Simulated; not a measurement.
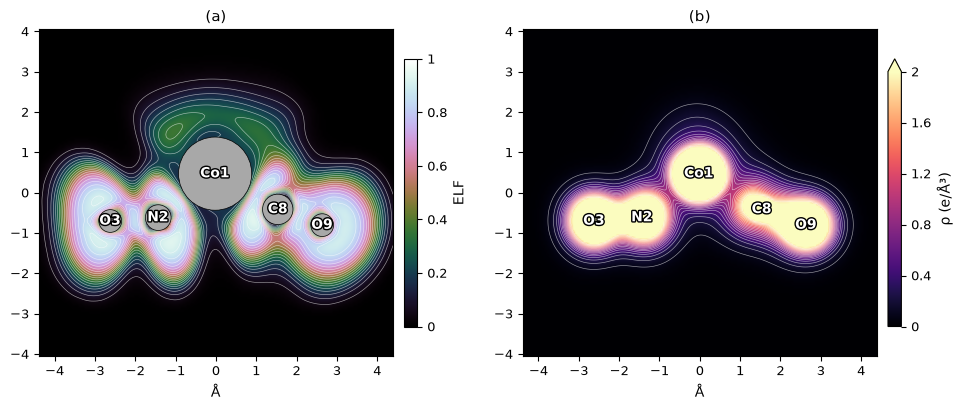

Figure 1: C3CoNO4 (charge −1, doublet). (a) ELF; (b) electron density on the plane of atoms N2, Co1 and C8. Grey discs cover the atomic cores in the ELF map.

Geometry: r2SCAN-D4/def2-SVPD; ⟨S²⟩ = 0.90, above the pure value of 0.75.

Theory: UKS PBE0-D4/def2-TZVPD.

```xyz
9

Co   -0.0553   -0.1161    0.0767
N    -0.0775   -0.1547    1.8586
O     0.1846    0.4295    2.8676
C     1.5854   -0.0337   -0.5382
O     2.6742    0.0452   -0.9537
C    -0.8036    1.3671   -0.4841
O    -1.2794    2.3617   -0.8696
C    -0.8701   -1.5319   -0.6500
O    -1.3582   -2.3670   -1.3074
```

### Read the bonding off the picture.

- The section cuts through Co, N, O and C sites.
- C–O (1.17 Å): the density is about 3.8 e/Å³ at the midpoint; the ELF peaks at about 0.85 between the atoms; a multiple bond.
- N–O (1.20 Å): the density is about 3.7 e/Å³ at the midpoint; the ELF peaks at about 0.85 between the atoms: a covalent bond.
- Co–N (1.78 Å): the density is about 0.96 e/Å³ at the midpoint; the ELF peaks at about 0.90 in the valence shell of N, 0.6 Å from its nucleus, and is about 0.20 at the midpoint.
- The ELF also peaks beside O9 and O3, away from the bonds: non-bonding electrons, paired or unpaired.

Time and hardware: the PBE0-D4/def2-TZVPD single point behind this (9 atoms in its input) took 41 s of wall time on 4 threads of Intel Xeon 6975P-C. Command: `dft run in.yaml --threads 4 --pin off --events-out ev --progress --plain --max-ram 8704MiB`. The host was shared, and the program was a development build.
